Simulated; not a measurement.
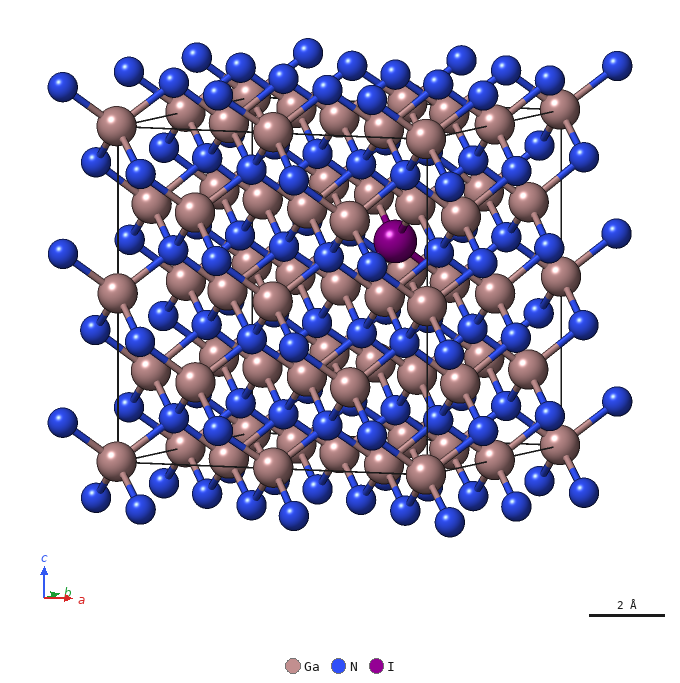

Figure 1. The structure as given in the input (ball-and-stick view of the cell of the calculation, seen at an oblique angle; bonded neighbours outside the cell are drawn too). Near neighbours in the crystal (not all of them lie inside the picture): Ga has 4 N at 1.86 to 2.03 Å; Ga has 1 I at 1.89 to 1.95 Å and 3 N at 1.91 to 2.01 Å; N has 4 Ga at 1.86 to 2.03 Å; I has 4 Ga at 1.89 to 1.95 Å.

# Ga₃₂N₃₁I: geometry relaxation (part 1 of 2)

Ga₃₂N₃₁I (defect cell, 64 atoms in the cell), computed with DFT, PBEsol, PAW, plane waves.

### Output
```
Pseudopotentials: kind: paw
Functional definition: PBEsol
  exchange = pbesol_x
  correlation = pbesol_c
Crystal: 64 atoms, lattice volume = 728.087 Å³
Basis set: ecut = 420 eV, 14147 PW (Γ), exchange–correlation on 128×128×128 points (8 copies of the dense FFT grid, shifted against one another)
Bands: 358, of which v1, the nominal top of the filled ones, is band 294 counted from 1 (293 counted from 0)
Symmetry: 1 space group operations
k-points: 1
Non-local potential: Ga, projectors of the file, l = 0: 2, l = 1: 2, l = 2: 3, l = 3: 1
Non-local potential: N, projectors of the file, l = 0: 2, l = 1: 2, l = 2: 1
Non-local potential: I, projectors of the file, l = 0: 2, l = 1: 2, l = 2: 2, l = 3: 2
PAW form: soft (Blöchl's): semilocal exchange-correlation on the pseudo side does not see the compensation charge
PAW frozen core: Ga, regenerated for the run's functional, and the local potential with it (the file was generated under x = pbe(κ = 0.804, μ = 0.2195149727645171), c = pbe(β = 0.06672455060314922))
PAW frozen core: N, regenerated for the run's functional, and the local potential with it (the file was generated under x = pbe(κ = 0.804, μ = 0.2195149727645171), c = pbe(β = 0.06672455060314922))
PAW frozen core: I, regenerated for the run's functional, and the local potential with it (the file was generated under x = pbe(κ = 0.804, μ = 0.2195149727645171), c = pbe(β = 0.06672455060314922))
PAW one-centre angular grid: Ga, 590 points (default); XC on 64 Gauss nodes
PAW one-centre angular grid: N, 110 points (default); XC on 64 Gauss nodes
PAW one-centre angular grid: I, 590 points (default); XC on 64 Gauss nodes
Initial density: superposition of atomic densities (neutral atoms: chi_scale 0, normalization atom), corrected by the library's trained network
Initial wavefunctions: pseudopotential atomic-orbital guess
Functional: x = pbesol(κ = 0.804, μ = 0.12345679012345678), c = pbesol(β = 0.046)
SCF iter   1: F=—  HF=-138958.671312 eV  |F-HF|=—  |Δ(HF+E_count)|=         —  Δρ=1.57e-2  dr2=2.56e0  ethr=1.77e-3  ⟨swp⟩=7.0  Hψ=1625  notcnv=0  defer=1
preconditioner: auto → Resta (q_TF=auto, 2.633 Å⁻¹)  ε∞=5.0  [insulator: Δε(μ)=0.098 eV  Ē_g=16.478 eV  σ=0.010 eV  W_gap=0.99  n_scr=250 (ndim 8)  ℏωp=33.1 eV  f_vac=0.001  D(μ)=2.88/eV (n_scr^D=6)  ε∞_Penn≈5.0]
SCF iter   2: F=—  HF=-138958.185607 eV  |F-HF|=—  |Δ(HF+E_count)|=   4.86e-1  Δρ=5.51e-3  dr2=3.98e-1  ethr=4.36e-4  ⟨swp⟩=2.0  Hψ=417  notcnv=0  defer=58
SCF iter   3: F=—  HF=-138958.145241 eV  |F-HF|=—  |Δ(HF+E_count)|=   4.04e-2  Δρ=4.71e-3  dr2=4.49e-1  ethr=6.76e-5  ⟨swp⟩=3.0  Hψ=602  notcnv=0  defer=58
SCF iter   4: F=—  HF=-138958.125240 eV  |F-HF|=—  |Δ(HF+E_count)|=   2.00e-2  Δρ=3.21e-3  dr2=2.71e-1  ethr=6.76e-5  ⟨swp⟩=3.0  Hψ=308  notcnv=0  defer=58
SCF iter   5: F=—  HF=-138958.113259 eV  |F-HF|=—  |Δ(HF+E_count)|=   1.20e-2  Δρ=1.15e-3  dr2=2.08e-2  ethr=4.61e-5  ⟨swp⟩=2.0  Hψ=307  notcnv=0  defer=58
SCF iter   6: F=—  HF=-138958.113392 eV  |F-HF|=—  |Δ(HF+E_count)|=   1.32e-4  Δρ=6.45e-4  dr2=6.22e-3  ethr=3.53e-6  ⟨swp⟩=3.0  Hψ=363  notcnv=0  defer=58
SCF iter   7: F=—  HF=-138958.113179 eV  |F-HF|=—  |Δ(HF+E_count)|=   2.13e-4  Δρ=4.82e-4  dr2=6.49e-3  ethr=1.06e-6  ⟨swp⟩=2.0  Hψ=402  notcnv=0  defer=58
SCF iter   8: F=—  HF=-138958.112974 eV  |F-HF|=—  |Δ(HF+E_count)|=   2.05e-4  Δρ=9.35e-5  dr2=6.84e-5  ethr=1.06e-6  ⟨swp⟩=2.0  Hψ=302  notcnv=0  defer=58
SCF iter   9: F=—  HF=-138958.112980 eV  |F-HF|=—  |Δ(HF+E_count)|=   6.79e-6  Δρ=4.98e-5  dr2=4.30e-5  ethr=3.83e-9  ⟨swp⟩=15.0  Hψ=1963  notcnv=0
SCF iter  10: F=-138958.112965 eV  HF=-138958.112981 eV  |F-HF|=1.59e-5  |Δ(HF+E_count)|=   2.00e-7  Δρ=3.04e-5  dr2=2.07e-5  ethr=3.83e-9  ⟨swp⟩=5.0  Hψ=1351  notcnv=0
SCF 1 converged in 10 iterations: F = -138958.112965 eV  dr2 = 2.07e-5
  greatest PAW one-centre occupation: 1.001 electrons in one spin orbital (limit 2), on the I atom at site 63 (counted from 0), in its partial waves of l = 2
relax step   1: F+E_penalty+E_count = -138958.11296471 eV  Δ(F+E_penalty+E_count) = +0.000e0 eV  max|allowed force component| = 1.364e1 eV/Å  Δτ_max = 0.0000 Å  (10 SCF iters, dr2 threshold 2.25e-5 eV, accepted)
Initial density: handed on by an earlier stage of this run
Initial wavefunctions: those handed on with the density
iter 1 solved again at ethr=2.66e-4 eV; its pass at ethr=3.10e-3 eV (dr2=1.56e0 eV) is discarded
SCF iter   1: F=—  HF=-138969.693400 eV  |F-HF|=—  |Δ(HF+E_count)|=         —  Δρ=1.31e-2  dr2=1.57e0  ethr=2.66e-4  ⟨swp⟩=1.0  Hψ=1280  notcnv=0  defer=58
preconditioner: auto → Resta (q_TF=auto, 2.633 Å⁻¹)  ε∞=5.0  [insulator: Δε(μ)=0.604 eV  Ē_g=16.532 eV  σ=0.010 eV  W_gap=1.00  n_scr=250 (ndim 8)  ℏωp=33.1 eV  f_vac=0.000  D(μ)=0.00/eV (n_scr^D=0)  ε∞_Penn≈5.0]
SCF iter   2: F=—  HF=-138969.336607 eV  |F-HF|=—  |Δ(HF+E_count)|=   3.57e-1  Δρ=5.57e-3  dr2=3.34e-1  ethr=2.66e-4  ⟨swp⟩=5.0  Hψ=606  notcnv=0  defer=58
SCF iter   3: F=—  HF=-138969.253544 eV  |F-HF|=—  |Δ(HF+E_count)|=   8.31e-2  Δρ=1.51e-3  dr2=1.64e-2  ethr=5.67e-5  ⟨swp⟩=4.0  Hψ=715  notcnv=0  defer=58
SCF iter   4: F=—  HF=-138969.250569 eV  |F-HF|=—  |Δ(HF+E_count)|=   2.98e-3  Δρ=7.79e-4  dr2=3.23e-3  ethr=2.80e-6  ⟨swp⟩=3.0  Hψ=601  notcnv=0  defer=58
SCF iter   5: F=—  HF=-138969.250836 eV  |F-HF|=—  |Δ(HF+E_count)|=   2.67e-4  Δρ=3.04e-4  dr2=6.88e-4  ethr=5.50e-7  ⟨swp⟩=3.0  Hψ=598  notcnv=0  defer=58
SCF iter   6: F=—  HF=-138969.250689 eV  |F-HF|=—  |Δ(HF+E_count)|=   1.47e-4  Δρ=8.49e-5  dr2=7.15e-5  ethr=1.17e-7  ⟨swp⟩=2.0  Hψ=647  notcnv=0  defer=58
SCF iter   7: F=-138969.250686 eV  HF=-138969.250691 eV  |F-HF|=5.76e-6  |Δ(HF+E_count)|=   2.01e-6  Δρ=4.06e-5  dr2=1.21e-5  ethr=1.22e-8  ⟨swp⟩=16.0  Hψ=1693  notcnv=0
relax step   2: F+E_penalty+E_count = -138969.25068568 eV  Δ(F+E_penalty+E_count) = -1.114e1 eV  max|allowed force component| = 6.688e0 eV/Å  Δτ_max = 0.1950 Å  (7 SCF iters, dr2 threshold 1.00e-4 eV, accepted)
preconditioner: auto → Resta (q_TF=auto, 2.633 Å⁻¹)  ε∞=5.0  [insulator: Δε(μ)=0.810 eV  Ē_g=16.483 eV  σ=0.010 eV  W_gap=1.00  n_scr=250 (ndim 8)  ℏωp=33.1 eV  f_vac=0.000  D(μ)=0.00/eV (n_scr^D=0)  ε∞_Penn≈5.0]
relax step   3: F+E_penalty+E_count = -138973.57658221 eV  Δ(F+E_penalty+E_count) = -4.326e0 eV  max|allowed force component| = 3.674e0 eV/Å  Δτ_max = 0.2000 Å  (7 SCF iters, dr2 threshold 1.00e-4 eV, accepted)
preconditioner: auto → Resta (q_TF=auto, 2.633 Å⁻¹)  ε∞=5.0  [insulator: Δε(μ)=0.811 eV  Ē_g=16.477 eV  σ=0.010 eV  W_gap=1.00  n_scr=250 (ndim 8)  ℏωp=33.1 eV  f_vac=0.000  D(μ)=0.00/eV (n_scr^D=0)  ε∞_Penn≈5.0]
relax step   4: F+E_penalty+E_count = -138976.20882430 eV  Δ(F+E_penalty+E_count) = -2.632e0 eV  max|allowed force component| = 1.456e0 eV/Å  Δτ_max = 0.2000 Å  (7 SCF iters, dr2 threshold 1.00e-4 eV, accepted)
preconditioner: auto → Resta (q_TF=auto, 2.633 Å⁻¹)  ε∞=5.0  [insulator: Δε(μ)=0.948 eV  Ē_g=16.465 eV  σ=0.010 eV  W_gap=1.00  n_scr=250 (ndim 8)  ℏωp=33.1 eV  f_vac=0.000  D(μ)=0.00/eV (n_scr^D=0)  ε∞_Penn≈5.0]
relax step   5: F+E_penalty+E_count = -138976.81098255 eV  Δ(F+E_penalty+E_count) = -6.022e-1 eV  max|allowed force component| = 1.032e-1 eV/Å  Δτ_max = 0.1570 Å  (6 SCF iters, dr2 threshold 1.00e-4 eV, accepted)
preconditioner: auto → Resta (q_TF=auto, 2.633 Å⁻¹)  ε∞=5.0  [insulator: Δε(μ)=0.882 eV  Ē_g=16.459 eV  σ=0.010 eV  W_gap=1.00  n_scr=250 (ndim 8)  ℏωp=33.1 eV  f_vac=0.000  D(μ)=0.00/eV (n_scr^D=0)  ε∞_Penn≈5.0]
SCF 6 converged in 8 iterations: F = -138976.765282 eV  dr2 = 3.79e-8
  greatest PAW one-centre occupation: 0.999 electrons in one spin orbital (limit 2), on the I atom at site 63 (counted from 0), in its partial waves of l = 2
relax step   6: F+E_penalty+E_count = -138976.76528193 eV  Δ(F+E_penalty+E_count) = +4.570e-2 eV  max|allowed force component| = 2.662e-1 eV/Å  Δτ_max = 0.0667 Å  (8 SCF iters, rejected (line search))
SCF iter   1: F=—  HF=-138976.830556 eV  |F-HF|=—  |Δ(HF+E_count)|=         —  Δρ=3.84e-3  dr2=5.57e-2  ethr=9.65e-5  ⟨swp⟩=5.0  Hψ=833  notcnv=0  defer=58
preconditioner: auto → Resta (q_TF=auto, 2.633 Å⁻¹)  ε∞=5.0  [insulator: Δε(μ)=0.886 eV  Ē_g=16.461 eV  σ=0.010 eV  W_gap=1.00  n_scr=250 (ndim 8)  ℏωp=33.1 eV  f_vac=0.000  D(μ)=0.00/eV (n_scr^D=0)  ε∞_Penn≈5.0]
SCF iter   2: F=—  HF=-138976.817350 eV  |F-HF|=—  |Δ(HF+E_count)|=   1.32e-2  Δρ=1.92e-3  dr2=1.31e-2  ethr=9.47e-6  ⟨swp⟩=2.0  Hψ=712  notcnv=0  defer=58
SCF iter   3: F=—  HF=-138976.814559 eV  |F-HF|=—  |Δ(HF+E_count)|=   2.79e-3  Δρ=3.66e-4  dr2=9.81e-4  ethr=2.22e-6  ⟨swp⟩=2.0  Hψ=600  notcnv=0  defer=58
SCF iter   4: F=—  HF=-138976.814448 eV  |F-HF|=—  |Δ(HF+E_count)|=   1.11e-4  Δρ=1.53e-4  dr2=1.86e-4  ethr=1.67e-7  ⟨swp⟩=2.0  Hψ=589  notcnv=0  defer=58
SCF iter   5: F=—  HF=-138976.814449 eV  |F-HF|=—  |Δ(HF+E_count)|=   4.55e-7  Δρ=4.44e-5  dr2=1.45e-5  ethr=3.16e-8  ⟨swp⟩=2.0  Hψ=581  notcnv=0  defer=58
SCF iter   6: F=—  HF=-138976.815790 eV  |F-HF|=—  |Δ(HF+E_count)|=   1.34e-3  Δρ=1.52e-5  dr2=1.67e-6  ethr=2.47e-9  ⟨swp⟩=2.0  Hψ=594  notcnv=0  defer=58
SCF iter   7: F=—  HF=-138976.815790 eV  |F-HF|=—  |Δ(HF+E_count)|=   4.16e-7  Δρ=6.38e-6  dr2=2.95e-7  ethr=2.85e-10  ⟨swp⟩=2.0  Hψ=589  notcnv=0  defer=58
SCF iter   8: F=-138976.815790 eV  HF=-138976.815790 eV  |F-HF|=6.23e-9  |Δ(HF+E_count)|=   3.09e-8  Δρ=1.97e-6  dr2=3.14e-8  ethr=1.70e-11  ⟨swp⟩=13.0  Hψ=1767  notcnv=0
SCF 7 converged in 8 iterations: F = -138976.815790 eV  dr2 = 3.14e-8
relax step   7: F+E_penalty+E_count = -138976.81579007 eV  Δ(F+E_penalty+E_count) = -4.808e-3 eV  max|allowed force component| = 3.542e-2 eV/Å  Δτ_max = 0.0117 Å  (8 SCF iters, accepted)
SCF iter   1: F=—  HF=-138976.814886 eV  |F-HF|=—  |Δ(HF+E_count)|=         —  Δρ=4.63e-4  dr2=1.03e-3  ethr=1.19e-6  ⟨swp⟩=3.0  Hψ=726  notcnv=0  defer=58
preconditioner: auto → Resta (q_TF=auto, 2.633 Å⁻¹)  ε∞=5.0  [insulator: Δε(μ)=0.888 eV  Ē_g=16.457 eV  σ=0.010 eV  W_gap=1.00  n_scr=250 (ndim 8)  ℏωp=33.1 eV  f_vac=0.000  D(μ)=0.00/eV (n_scr^D=0)  ε∞_Penn≈5.0]
SCF iter   2: F=—  HF=-138976.814630 eV  |F-HF|=—  |Δ(HF+E_count)|=   2.56e-4  Δρ=2.14e-4  dr2=1.91e-4  ethr=1.74e-7  ⟨swp⟩=2.0  Hψ=689  notcnv=0  defer=58
SCF iter   3: F=—  HF=-138976.814578 eV  |F-HF|=—  |Δ(HF+E_count)|=   5.25e-5  Δρ=4.37e-5  dr2=1.03e-5  ethr=3.24e-8  ⟨swp⟩=2.0  Hψ=594  notcnv=0  defer=58
SCF iter   4: F=—  HF=-138976.815926 eV  |F-HF|=—  |Δ(HF+E_count)|=   1.35e-3  Δρ=1.89e-5  dr2=2.97e-6  ethr=1.76e-9  ⟨swp⟩=2.0  Hψ=594  notcnv=0  defer=58
SCF iter   5: F=—  HF=-138976.815926 eV  |F-HF|=—  |Δ(HF+E_count)|=   4.13e-7  Δρ=4.77e-6  dr2=1.78e-7  ethr=5.05e-10  ⟨swp⟩=2.0  Hψ=586  notcnv=0  defer=58
SCF iter   6: F=-138976.815926 eV  HF=-138976.815926 eV  |F-HF|=3.70e-8  |Δ(HF+E_count)|=   1.92e-8  Δρ=2.14e-6  dr2=3.12e-8  ethr=1.70e-11  ⟨swp⟩=12.0  Hψ=1719  notcnv=0
SCF 8 converged in 6 iterations: F = -138976.815926 eV  dr2 = 3.12e-8
relax step   8: F+E_penalty+E_count = -138976.81592558 eV  Δ(F+E_penalty+E_count) = -1.355e-4 eV  max|allowed force component| = 1.801e-2 eV/Å  Δτ_max = 0.0095 Å  (6 SCF iters, accepted)
```

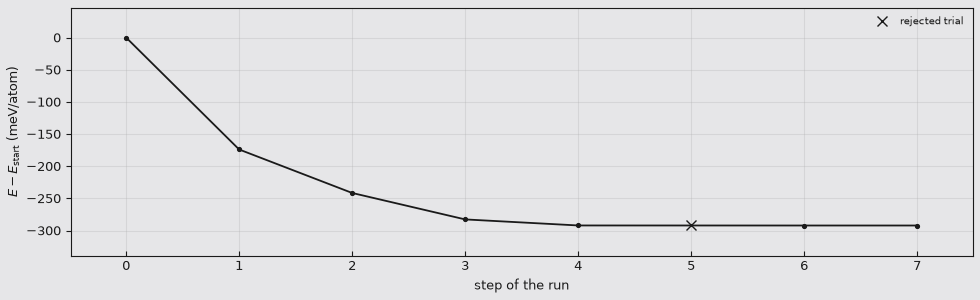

Figure 2. Progress of the relaxation, step by step (the first geometry is step 0 here and step 1 in the log).

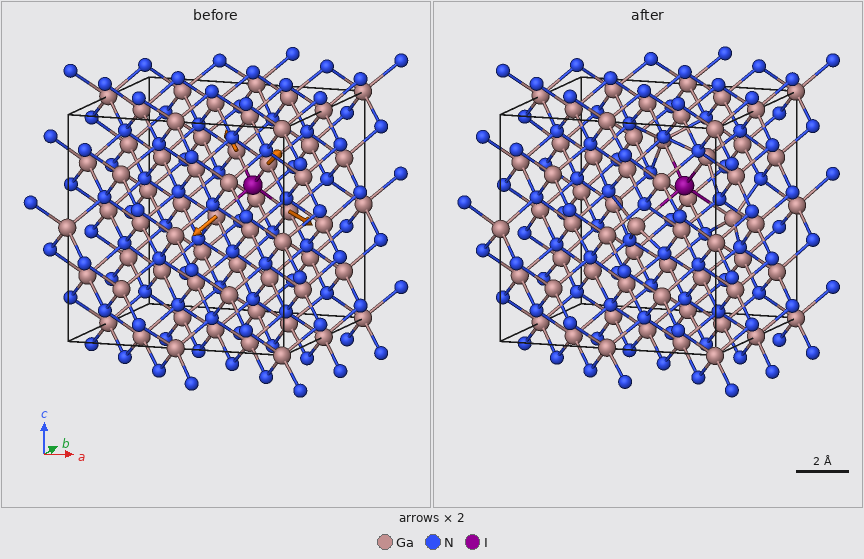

Figure 3. Before (left) and after (right) the relaxation, at one scale (ball-and-stick view of the cell of the calculation (origin shifted), with bonded neighbours outside it, seen slightly off an axis). The orange arrows give the displacements, magnified 2 times. After 7 geometry steps the energy has fallen by 292 meV per atom. The largest force component goes from 14 to 0.018 eV/Å. The line search rejected the trial step at point 5 (counted from 0) and went back. Ga8 moves most: 0.63 Å. By element the largest moves are Ga 0.63 Å, N 0.10 Å, I 0.03 Å. The lattice vectors keep their values. Among the contacts that change: Ga24–I64 1.893 → 2.540 Å, Ga8–I64 1.931 → 2.534 Å, Ga32–I64 1.939 → 2.540 Å, Ga16–I64 1.955 → 2.541 Å. Among the angles that change: Ga5–N63–Ga32 111.4° → 91.9°, N61–Ga24–I64 112.5° → 93.5°, Ga8–N60–Ga29 109.8° → 91.7°. (Atoms are counted from 1 in the order of the input.)

```
SCF converged after 6 iterations
Free energy (F): -138976.815926 eV
Harris-Foulkes:  -138976.815926 eV  (|F-HF|=3.70e-8)
Internal energy: -138976.815926 eV  (E = F + TS)
E sigma→0 (E₀):  -138976.815926 eV
Fermi energy:    13.084186 eV
--- Per-component energies (eV) ---
  E_band       = -295.234418
  E_kinetic    = 7991.420442
  E_local      = -63005.548911  (includes V_loc(G=0)·N_el)
  E_nonlocal   = 15079.846193
  E_hartree    = 29179.464188
  E_xc         = -4173.333708
  E_vxc        = -4360.968338  (∫ρ·V_xc dr)
  E_paw        = -71030.675495  (= ΣΔE_a)
  E_vpaw       = -14358.921359  (= ΣTr[D̂ρ^β])
  E_aug_tail   = 0.002212  (compensation charges beyond the density's cutoff)
  E_ewald      = -53046.889343
  E_core_change = 28.898496  (= ΣΔE_core)
  E_smearing   = -0.000000  (= −TS)
  E_closure    = -0.000000  (closes the sum)
  Σ components = -138976.815926   (vs F -138976.815926, Δ=0.00e0)
--- Forces (eV/Å), atoms counted from 1 ---
  atom   1  Ga    -0.00115075    -0.00119547     0.00301112
  atom   2  Ga    -0.00022497    -0.00040840     0.00267865
  atom   3  Ga     0.00209080     0.00159165     0.00394240
  atom   4  Ga    -0.00478725     0.00113837    -0.00053698
  atom   5  Ga     0.00266894     0.00159062     0.00313855
  atom   6  Ga     0.00218522    -0.00461257     0.00040527
  atom   7  Ga     0.00092376     0.00028014    -0.00300905
  atom   8  Ga     0.00812600     0.00754472    -0.00007555
  atom   9  Ga     0.00249457     0.00134300    -0.00010984
  atom  10  Ga     0.00637950     0.00438757     0.00566216
  atom  11  Ga    -0.00067484    -0.00124876     0.00448651
  atom  12  Ga     0.00378329    -0.00029058     0.00019961
  atom  13  Ga    -0.00267095    -0.00153296     0.00557628
  atom  14  Ga    -0.00355789     0.00171295    -0.00149970
  atom  15  Ga    -0.00228666    -0.00010591    -0.00113430
  atom  16  Ga    -0.00720118    -0.00361359    -0.00664741
  atom  17  Ga     0.00128418    -0.00222406     0.00259956
  atom  18  Ga     0.00111277     0.00118598    -0.00588892
  atom  19  Ga     0.00636913     0.00776869     0.00552275
  atom  20  Ga     0.00280901     0.00016358    -0.00351928
  atom  21  Ga    -0.00610198     0.00102409     0.00153298
  atom  22  Ga    -0.00339298    -0.00269245    -0.00488875
  atom  23  Ga    -0.00355128     0.00077350     0.00250243
  atom  24  Ga     0.00222558    -0.00846647    -0.00351202
  atom  25  Ga    -0.00324642     0.00054935     0.00173806
  atom  26  Ga     0.00242288    -0.00091579    -0.00485950
  atom  27  Ga     0.00076885    -0.00374479     0.00067478
  atom  28  Ga    -0.00241117    -0.00063580    -0.00406880
  atom  29  Ga     0.00859306     0.00478580     0.00644711
  atom  30  Ga     0.00091712     0.00153252    -0.00430113
  atom  31  Ga     0.00245696    -0.00175858     0.00331029
  atom  32  Ga    -0.00767332     0.00628108    -0.00508599
  atom  33  N     -0.00054362    -0.00026071    -0.00393159
  atom  34  N     -0.00295876    -0.00150778    -0.00118463
  atom  35  N     -0.00307517    -0.00200211    -0.00633480
  atom  36  N     -0.00585066    -0.00210525    -0.00096288
  atom  37  N     -0.00184818    -0.00211557    -0.00786289
  atom  38  N     -0.00053654    -0.00306347     0.00005078
  atom  39  N     -0.00098494    -0.00153456    -0.01223333
  atom  40  N     -0.00009865     0.00046918    -0.00461692
  atom  41  N     -0.01431768    -0.01289159     0.01166852
  atom  42  N     -0.00292411     0.00206286    -0.00243789
  atom  43  N      0.00667579    -0.00082598     0.00733622
  atom  44  N      0.00343079    -0.00157986    -0.00288242
  atom  45  N     -0.00063971     0.00727719     0.00739907
  atom  46  N     -0.00001648    -0.00046255    -0.00220754
  atom  47  N      0.00423831     0.00195893     0.00410546
  atom  48  N     -0.00147580    -0.00410973    -0.00085239
  atom  49  N     -0.00244198    -0.00121184     0.00211610
  atom  50  N     -0.01414031     0.00898403    -0.00893118
  atom  51  N      0.00691758     0.00382580     0.00442588
  atom  52  N      0.00320468    -0.00022564    -0.00129127
  atom  53  N      0.00054957     0.00007578    -0.00000746
```

Run time: a run of the PBEsol relaxation behind this (64 atoms in its input) took 6.6 s of wall time on one NVIDIA GB200 GPU, with 8 threads of Arm Neoverse V2. Command: `dft run in.yaml --threads 8 --pin off --max-ram 118750MiB --runs-dir r --events-out ev --progress --plain --backend cuda --devices 0, --max-vram 170GiB`. The host was shared, and the program was a development build.
